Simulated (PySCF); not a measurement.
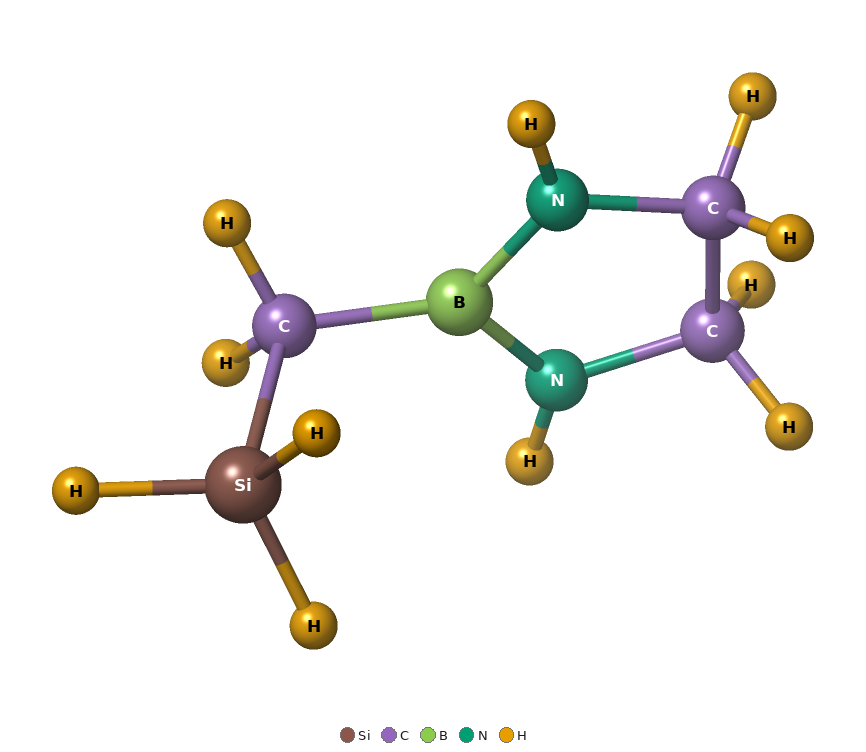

The species has charge +1 and is a spin doublet. The computed structure is the end point of a GFN2-xTB optimisation. No frequency run is at hand to confirm it as a minimum. Level of theory: UKS B3LYP, pcH-1 on B C H N Si, non-relativistic (PySCF 2.14.0).

Q: Give the isotropic g value at this level.

A: 2.00391.

Q: What is the ⟨S²⟩ of the determinant?

A: 0.763.

The geometry is semi-empirical. Around B, Si such bond lengths and angles can be off by a tenth of an ångström or more and by several degrees, and values that hang on the shape move with them.

Time and hardware: the PySCF run behind this (18 atoms in its input) took 3.2 min of wall time on one thread of AMD EPYC, with a peak memory of 0.97 GiB. The host was shared with other jobs, which can slow a run.
